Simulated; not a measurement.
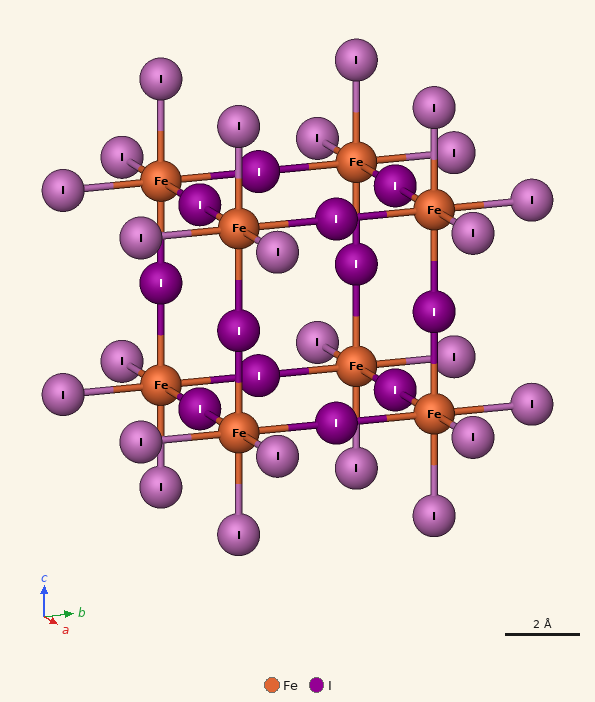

*The structure (ball-and-stick view of the cell of the calculation, seen slightly off an axis; neighbours outside the cell are drawn fainter). An atom can appear more than once, as a periodic image.*

Near neighbours in the periodic cell (some may lie outside the picture): Fe has 6 I at 2.85 Å; I has 2 Fe at 2.85 Å.

## Single-point calculation, with input and output: FeI₃

The run: single-point calculation of FeI₃ (Pm-3m, 4 atoms in the cell). Method and program: DFT PBE, scalar-relativistic, plane waves, PAW, spin-polarised.

The structure was built on a prototype by a generator; it need not be a known phase. Figures and captions count atoms from 1; the log counts them from 0 in places.

The program's output
```
Warning: where an SCF of this run starts from atoms to list the orders of its open shells, Fe (site 0, from 0) starts with 4.00 μB on its 3d shell, in the place of the 5.00 μB that the deck gives it: its open shells can hold no more by Hund's first rule. To start from spheres of the given moment, type scf.initial_density.shell_occupations: []
Engine: dft, aarch64-unknown-linux-gnu
Pseudopotentials: kind: paw
Pseudopotential: Fe, paw, valence charge 16, recommended cutoff 420 eV (normal), Fe.paw
Pseudopotential: I, paw, valence charge 17, recommended cutoff 420 eV (normal), I.paw
Functional definition: PBE
  parameter kappa = 0.804
  parameter beta = 0.06672455060314922
  exchange = pbe_x(kappa = kappa, mu = beta*pi^2/3)
  correlation = pbe_c(beta = beta)
Crystal: 4 atoms, lattice volume = 184.220 Å³
Basis set: ecut = 420 eV, 3695 PW (Γ), exchange–correlation on 80×80×80 points (8 copies of the dense FFT grid, shifted against one another)
Bands: 44, of which v1, the nominal top of the filled ones, is band 34 counted from 1 (33 counted from 0)
Symmetry: 48 space group operations
Space group: Pm-3m (ITA 221), of the structure as read, at distance tolerance 5.7e-5 Å
Magnetic group: BNS 221.92 (UNI 1594), of the structure as read, at distance tolerance 5.7e-5 Å
k-points: 20 of 216
Non-local potential: Fe, projectors of the file, l = 0: 3, l = 1: 2, l = 2: 3, l = 3: 1
Non-local potential: I, projectors of the file, l = 0: 2, l = 1: 2, l = 2: 2, l = 3: 2
PAW form: soft (Blöchl's): semilocal exchange-correlation on the pseudo side does not see the compensation charge
PAW one-centre angular grid: Fe, 590 points (default); XC on 64 Gauss nodes
PAW one-centre angular grid: I, 590 points (default); XC on 64 Gauss nodes
Initial density: superposition of atomic densities (chi_scale 0.1, normalization cell, long waves kept (reshape's long-wave potential 0.02 eV rms))
Starting moments: Σ|m| = 5 μB on 1 of 4 sites
Initial wavefunctions: pseudopotential atomic-orbital guess
Functional: x = pbe(κ = 0.804, μ = 0.2195149727645171), c = pbe(β = 0.06672455060314922)
SCF iter   1: F=—  HF=-27018.493004 eV  |F-HF|=—  |Δ(HF+E_count)|=         —  Δρ=6.73e-2 (↑1.49e-2 ↓6.73e-2)  dr2=1.51e1  dr2_m=1.34e0  M=3.033 μB ∫|m|=3.047 μB  β_m=0.30  ethr=3.10e-3  ⟨swp⟩=8.9  Hψ=8151  notcnv=0  defer=5
Mixer restart at iter 1: flushing history
preconditioner: auto → none  [metal: Δε(μ)=0.021 eV  Ē_g=9.039 eV  σ=0.050 eV  W_gap=0.23  n_scr=32 (ndim 8)  ℏωp=14.7 eV  f_vac=0.274  D(μ)=7.77/eV (n_scr^D=80)  sad-step TF]
SCF iter   2: F=—  HF=-27018.818765 eV  |F-HF|=—  |Δ(HF+E_count)|=   3.26e-1  Δρ=1.39e-2 (↑1.13e-2 ↓1.39e-2)  dr2=7.60e-1  dr2_m=1.44e-1  M=3.682 μB ∫|m|=3.698 μB  β_m=0.32  ethr=3.10e-3  ⟨swp⟩=3.4  Hψ=3981  notcnv=0  defer=130
SCF iter   3: F=—  HF=-27018.636210 eV  |F-HF|=—  |Δ(HF+E_count)|=   1.83e-1  Δρ=8.53e-3 (↑5.66e-3 ↓8.53e-3)  dr2=8.56e-2  dr2_m=2.24e-2  M=4.051 μB ∫|m|=4.053 μB  β_m=0.42  ethr=1.13e-3  ⟨swp⟩=3.0  Hψ=2628  notcnv=0  defer=178
SCF iter   4: F=—  HF=-27018.609749 eV  |F-HF|=—  |Δ(HF+E_count)|=         —  Δρ=6.00e-3 (↑3.06e-3 ↓6.00e-3)  dr2=4.28e-2  dr2_m=1.33e-2  M=4.217 μB ∫|m|=4.220 μB  β_m=0.42  ethr=1.28e-4  ⟨swp⟩=2.4  Hψ=3444  notcnv=0  defer=179
Mixer restart at iter 4: flushing history
SCF iter   5: F=—  HF=-27018.654226 eV  |F-HF|=—  |Δ(HF+E_count)|=   4.45e-2  Δρ=3.10e-3 (↑2.88e-3 ↓3.10e-3)  dr2=2.65e-2  dr2_m=8.05e-3  M=4.302 μB ∫|m|=4.305 μB  β_m=0.42  ethr=6.39e-5  ⟨swp⟩=2.5  Hψ=3410  notcnv=0  defer=179
SCF iter   6: F=—  HF=-27018.659271 eV  |F-HF|=—  |Δ(HF+E_count)|=   5.04e-3  Δρ=4.08e-3 (↑1.53e-3 ↓4.08e-3)  dr2=4.14e-2  dr2_m=5.26e-3  M=4.267 μB ∫|m|=4.271 μB  β_m=0.24  ethr=3.95e-5  ⟨swp⟩=2.3  Hψ=3539  notcnv=0  defer=179
SCF iter   7: F=—  HF=-27018.673668 eV  |F-HF|=—  |Δ(HF+E_count)|=   1.44e-2  Δρ=1.76e-3 (↑9.15e-4 ↓1.76e-3)  dr2=1.94e-3  dr2_m=2.53e-3  M=4.330 μB ∫|m|=4.334 μB  β_m=0.48  ethr=3.95e-5  ⟨swp⟩=2.0  Hψ=2413  notcnv=0  defer=179
SCF iter   8: F=—  HF=-27018.678860 eV  |F-HF|=—  |Δ(HF+E_count)|=   5.19e-3  Δρ=5.56e-4 (↑5.56e-4 ↓3.39e-4)  dr2=1.77e-4  dr2_m=2.82e-4  M=4.406 μB ∫|m|=4.411 μB  β_m=0.72  ethr=2.90e-6  ⟨swp⟩=2.1  Hψ=3431  notcnv=0  defer=179
SCF iter   9: F=—  HF=-27018.679033 eV  |F-HF|=—  |Δ(HF+E_count)|=   1.73e-4  Δρ=1.75e-4 (↑1.60e-4 ↓1.75e-4)  dr2=1.93e-4  dr2_m=1.69e-6  M=4.418 μB ∫|m|=4.423 μB  β_m=0.77  ethr=2.64e-7  ⟨swp⟩=2.0  Hψ=3174  notcnv=0  defer=179
SCF iter  10: F=—  HF=-27018.679043 eV  |F-HF|=—  |Δ(HF+E_count)|=   1.06e-5  Δρ=4.22e-5 (↑4.22e-5 ↓2.24e-5)  dr2=5.25e-6  dr2_m=1.13e-6  M=4.417 μB ∫|m|=4.422 μB  β_m=0.71  ethr=2.64e-7  ⟨swp⟩=1.8  Hψ=1984  notcnv=0  defer=179
SCF iter  11: F=—  HF=-27018.679036 eV  |F-HF|=—  |Δ(HF+E_count)|=   6.86e-6  Δρ=1.94e-5 (↑8.40e-6 ↓1.94e-5)  dr2=5.69e-7  dr2_m=2.79e-7  M=4.417 μB ∫|m|=4.422 μB  β_m=0.81  ethr=7.83e-9  ⟨swp⟩=2.5  Hψ=2836  notcnv=0  defer=179
SCF iter  12: F=—  HF=-27018.679036 eV  |F-HF|=—  |Δ(HF+E_count)|=   7.55e-8  Δρ=4.15e-6 (↑2.24e-6 ↓4.15e-6)  dr2=5.31e-8  dr2_m=4.12e-9  M=4.418 μB ∫|m|=4.422 μB  β_m=0.90  ethr=8.50e-10  ⟨swp⟩=2.5  Hψ=2604  notcnv=0  defer=179
SCF iter  13: F=-27018.679036 eV  HF=-27018.679036 eV  |F-HF|=9.52e-9  |Δ(HF+E_count)|=   9.40e-9  Δρ=2.47e-6 (↑3.60e-7 ↓2.47e-6)  dr2=1.16e-8  dr2_m=3.24e-9  M=4.418 μB ∫|m|=4.422 μB  ethr=7.93e-11  ⟨swp⟩=12.1  Hψ=8720  notcnv=0
SCF 1 converged in 13 iterations: F = -27018.679036 eV  dr2 = 1.16e-8
  greatest PAW one-centre occupation: 1.004 electrons in one spin orbital (limit 2), on the Fe atom at site 0 (counted from 0), in its partial waves of l = 1
```

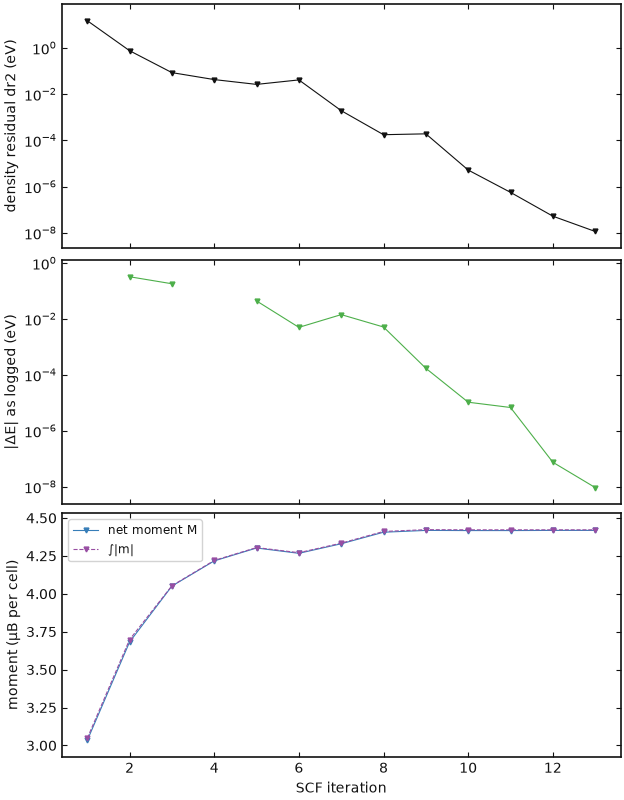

*Convergence of the self-consistent field: density residual dr2, size of the energy change and magnetic moment against the SCF iteration.*

The residual falls almost steadily, with no more than small rises. The net moment goes from 3.0 to 4.4 μB per cell.

```
SCF converged after 13 iterations
Magnetization: 4.4176 μB (35.7088 up, 31.2912 down)
Absolute magnetization: 4.4237 μB (∫|ρ↑−ρ↓|, with the PAW one-centre terms)
Spin contamination: 0.0508 ħ² per cell (⟨S²⟩ above its minimum at these occupations)
Per-site moments (μB) at R_I (Å): [(3.424874085728377, 1.1735625000000003), (0.1969855049911737, 1.1735625000000003), (0.1969855049911745, 1.1735625000000003), (0.19698550499117415, 1.1735625000000003)]
Free energy (F): -27018.679036 eV
Harris-Foulkes:  -27018.679036 eV  (|F-HF|=9.52e-9)
Internal energy: -27018.671151 eV  (E = F + TS)
E sigma→0 (E₀):  -27018.675094 eV
Entropy (-TS):   -0.007885 eV (-1.971 meV/atom)
Fermi energy:    3.042081 eV
--- Per-component energies (eV) ---
  E_band       = -1740.122536
  E_kinetic    = 902.589805
  E_local      = -11593.954296  (includes V_loc(G=0)·N_el)
  E_nonlocal   = -44.157931
  E_hartree    = 5538.419778
  E_xc         = -495.022655
  E_vxc        = -527.940231  (∫ρ·V_xc dr)
  E_paw        = -15818.569912  (= ΣΔE_a)
  E_vpaw       = -1553.493414  (= ΣTr[D̂ρ^β])
  E_aug_tail   = 0.000979  (compensation charges beyond the density's cutoff)
  E_ewald      = -5507.976919
  E_smearing   = -0.007885  (= −TS)
  E_closure    = 0.000000  (closes the sum)
  Σ components = -27018.679036   (vs F -27018.679036, Δ=0.00e0)
--- Forces (eV/Å), atoms counted from 1 ---
  atom   1  Fe    -0.00000000     0.00000000    -0.00000000
  atom   2  I     -0.00000000    -0.00000000     0.00000000
  atom   3  I      0.00000000     0.00000000    -0.00000000
  atom   4  I      0.00000000    -0.00000000     0.00000000
  max |Σ_I F_I| component: 3.29e-29 eV/Å
--- Stress (GPa, compression-positive) ---
       -1.616462       0.000000       0.000000
        0.000000      -1.616462       0.000000
        0.000000       0.000000      -1.616462
  P = ⅓ Tr σ = -1.6165 GPa (-16.165 kbar)
--- Band table (eV; the first three rows and the last of 40) ---
  k-point 0 ↑: bands = ["-86.6531", "-52.6921", "-52.6921", "-52.6921", "-41.2837", "-41.2827", "-41.2827", "-41.2313", "-41.2313", "-41.2313", "-41.2293", "-41.2293", "-41.2293", "-41.0905", "-41.0905", "-41.0903", "-41.0903", "-41.0903", "-41.0896", "-9.3857", "-8.5050", "-8.5050", "-0.4290", "-0.4290", "-0.4290", "-0.3515", "-0.3515", "-0.3515", "0.0697", "0.0697", "2.1073", "2.1073", "2.1073", "2.4501", "2.4501", "2.4501", "3.7106", "7.8094", "9.5579", "9.5579", "9.5579", "9.6886", "9.6886", "13.6567"]
  k-point 1 ↑: bands = ["-86.6531", "-52.6921", "-52.6921", "-52.6921", "-41.2836", "-41.2827", "-41.2827", "-41.2313", "-41.2312", "-41.2312", "-41.2294", "-41.2294", "-41.2293", "-41.0905", "-41.0905", "-41.0903", "-41.0903", "-41.0903", "-41.0897", "-9.3370", "-8.5510", "-8.5035", "-0.7491", "-0.4867", "-0.4867", "-0.4289", "-0.2626", "-0.2626", "0.0698", "0.4331", "2.0594", "2.0781", "2.0781", "2.1006", "2.4006", "2.4006", "4.3479", "8.0920", "9.6254", "9.7499", "9.8177", "9.8177", "10.0188", "12.3171"]
  k-point 2 ↑: bands = ["-86.6531", "-52.6921", "-52.6921", "-52.6921", "-41.2834", "-41.2827", "-41.2827", "-41.2313", "-41.2308", "-41.2308", "-41.2298", "-41.2298", "-41.2293", "-41.0905", "-41.0903", "-41.0903", "-41.0903", "-41.0903", "-41.0898", "-9.2144", "-8.6686", "-8.5005", "-1.1580", "-0.5361", "-0.5361", "-0.4285", "-0.1450", "-0.1450", "0.0701", "0.8285", "1.6125", "1.9677", "1.9843", "1.9843", "2.3361", "2.3361", "5.6358", "8.7190", "9.6611", "9.7868", "10.4724", "10.4724", "10.5187", "10.8943"]
  k-point 19 ↓: bands = ["-82.8472", "-48.9664", "-48.9664", "-48.9664", "-41.2519", "-41.2519", "-41.2519", "-41.1964", "-41.1964", "-41.1964", "-41.1962", "-41.1962", "-41.1962", "-41.0452", "-41.0450", "-41.0450", "-41.0450", "-41.0448", "-41.0448", "-8.5343", "-8.5343", "-8.5343", "-2.1180", "0.4900", "0.4900", "0.5602", "0.5602", "0.5602", "3.2405", "3.2405", "3.2405", "3.6132", "3.6132", "3.6132", "4.9235", "4.9235", "7.9935", "7.9935", "7.9935", "8.2135", "11.2526", "12.0228", "12.0228", "12.0228"]
--- Löwdin populations: 4 sites ---
  site symbol       q [e]    m [muB]
     0     Fe     15.1048     3.4171
     1      I     17.2310     0.3294
     2      I     17.2310     0.3294
     3      I     17.2310     0.3294
  spilling = 0.003018 (of n_electrons = 67.000000)
```

File populations.tsv
```
# site	symbol	l	j	q_up	q_dn
# orbitals = lowdin
# n_electrons = 67.000000
# spilling = 0.003018
0	Fe	0_3S	-	0.998288	0.998610
0	Fe	0_4S	-	0.341905	0.284384
0	Fe	1_3P	-	2.999731	2.999378
0	Fe	2_3D	-	4.921027	1.561428
1	I	0_5S	-	0.984977	0.978206
1	I	1_5P	-	2.795301	2.472780
1	I	2_4D	-	4.999903	4.999844
2	I	0_5S	-	0.984977	0.978206
2	I	1_5P	-	2.795301	2.472780
2	I	2_4D	-	4.999903	4.999844
3	I	0_5S	-	0.984977	0.978206
3	I	1_5P	-	2.795301	2.472780
3	I	2_4D	-	4.999903	4.999844
```

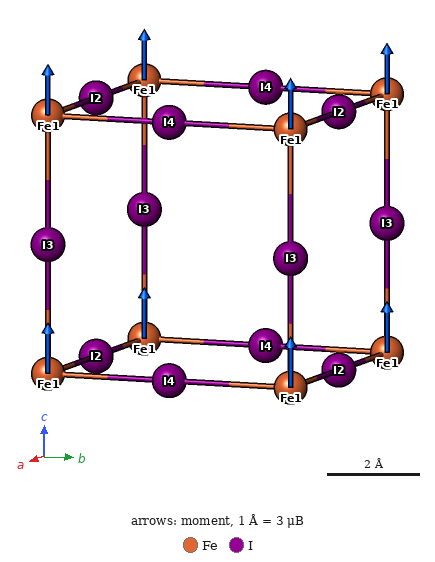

*Magnetic moments of the sites as blue arrows (ball-and-stick view of the cell of the calculation, seen slightly off an axis; atoms are numbered from 1 in the order of the input); small moments hardly show. The run is collinear, so the axis drawn is arbitrary.*

Site moments: Fe1 (3.42 μB); all 3 I atoms (0.20 μB). They are counted near the atoms and needn't add up to the moment of the cell.

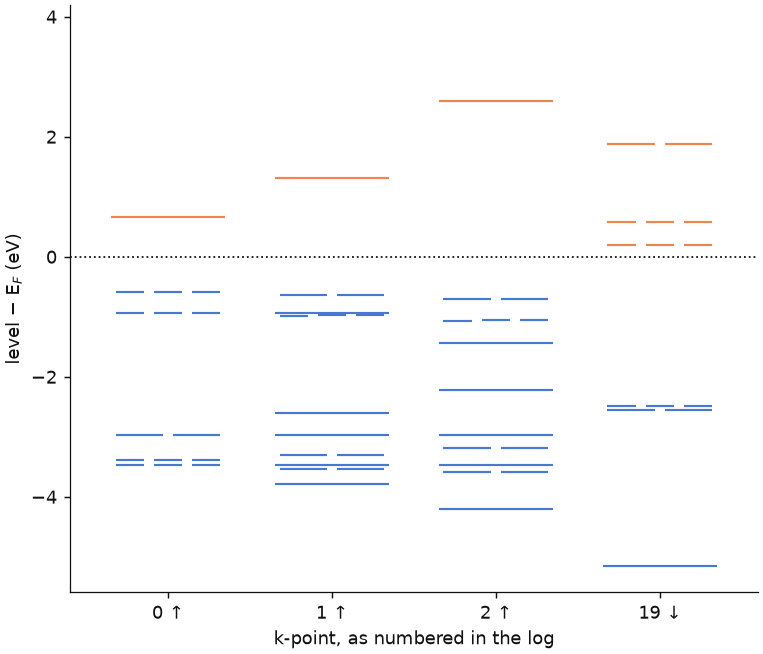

*Kohn–Sham levels near the Fermi level (dotted) at the few k-points that the log prints; levels within 0.02 eV of each other stand side by side.*

The system is metallic on the full mesh.

This output came from the following input.

Input file
```yaml
crystal:
  lattice:
    - [5.69, 0.0, 0.0]
    - [0.0, 5.69, 0.0]
    - [0.0, 0.0, 5.69]
  atoms:
    - { symbol: Fe, position: [0.0, 0.0, 0.0], spin: 5.0 }
    - { symbol: I, position: [0.5, 0.0, 0.0] }
    - { symbol: I, position: [0.0, 0.0, 0.5] }
    - { symbol: I, position: [0.0, 0.5, 0.0] }
basis:
  ecutwfc: 420
  ecutrho_ratio: 4
kpoints:
  mp_grid: { grid: [6, 6, 6] }
hamiltonian:
  xc: pbe
scf:
  occupations: { method: gaussian, width: 0.05 }
output:
  forces: true
  stress: true
  eigenvalues: true
  populations: true
magnetization:
  spin_polarized: true
```

Launched with:
```bash
dft run input.yaml --threads 2 --pin off --max-ram 2662MiB --backend cpu --events-out ev --progress --plain --runs-dir out
```

Results in brief

```tsv
quantity	value
outcome	converged
space group (tolerance 0.01 Å)	Pm-3m (221)
electrons treated	67
free energy	−27018.6790 eV
Fermi energy	3.042 eV
gap on the k-point mesh	none (metallic)
net moment of the cell	4.42 μB
integrated absolute moment	4.42 μB
pressure	−1.62 GPa
largest force (length of the vector)	under 0.001 eV/Å
hardware	2 threads of Arm Neoverse V2, 24 GiB of memory available, shared host
wall time	19 s (CPU time 36 s)
peak memory	0.58 GiB
```
